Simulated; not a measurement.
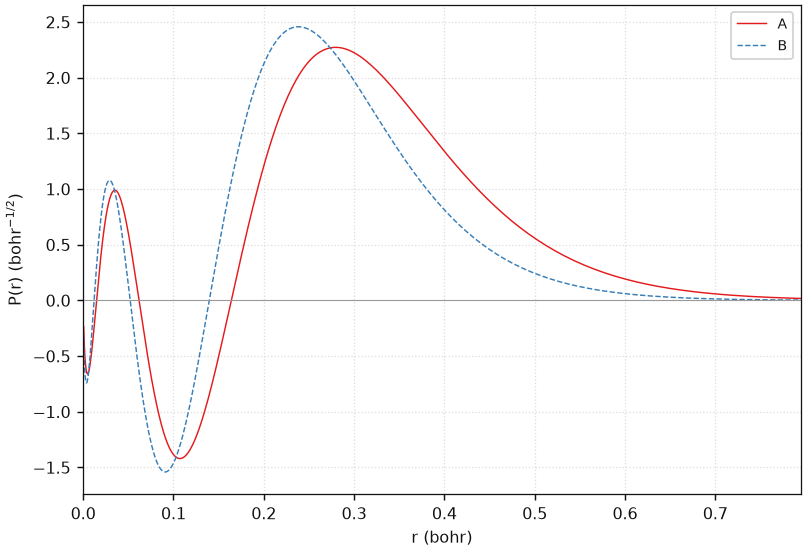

Two nuclei with the same 38 electrons, [Kr] 4d2 (high spin), were computed: Pu⁵⁶⁺; Rf⁶⁶⁺. Method: scalar-relativistic Kohn-Sham, LDA (Slater exchange, Perdew-Wang correlation), spin-polarised, spherical densities, point nucleus; computed with the in-house radial solver.

The plot shows P(r) = r R(r) of the 4s down orbital in both runs (large components where relativistic).

Assign A and B.

A is Pu⁵⁶⁺ (⟨r⟩ = 0.284 bohr, eigenvalue −4150 eV); B is Rf⁶⁶⁺ (⟨r⟩ = 0.242 bohr, eigenvalue −5719 eV). The larger nuclear charge pulls the orbital in.

Two timed runs behind this took 0.24 s of wall time each, on one thread (processor not recorded).
